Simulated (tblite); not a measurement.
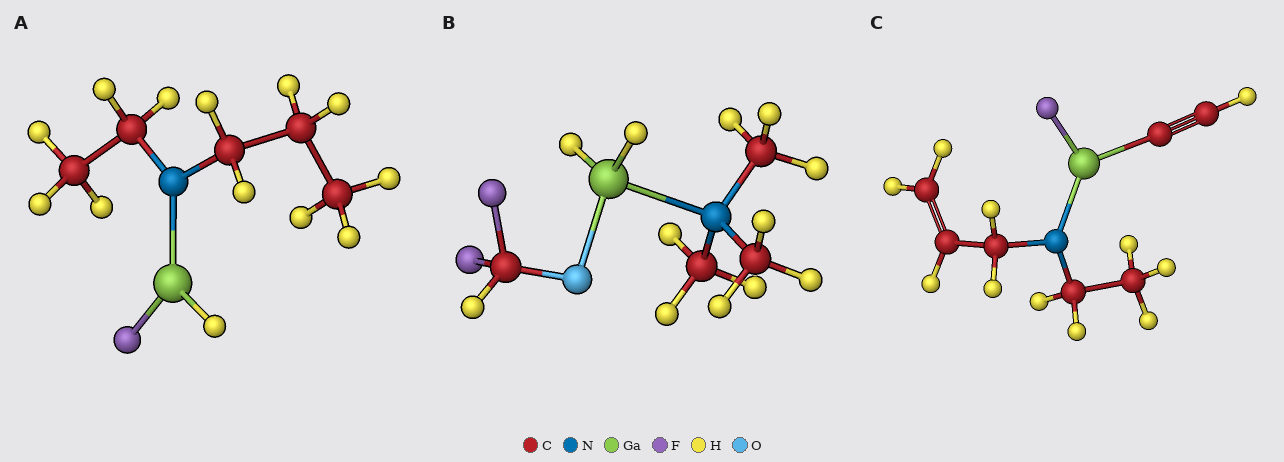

The picture comes from a calculation with tblite.

Which panel belongs to which SMILES?
(1) C#[C][Ga]([F])[N](CC)CC=C
(2) C[N+](C)(C)[GaH2-][O]C(F)F
(3) CCC[N](CC)[GaH][F]

Answer. A is (3), B is (2), C is (1).

Run times: 3 timed runs behind this (inputs of 21 atoms) took 0.65 to 0.83 s of wall time each, on one thread of Arm Neoverse V2. The hosts were shared with other jobs.
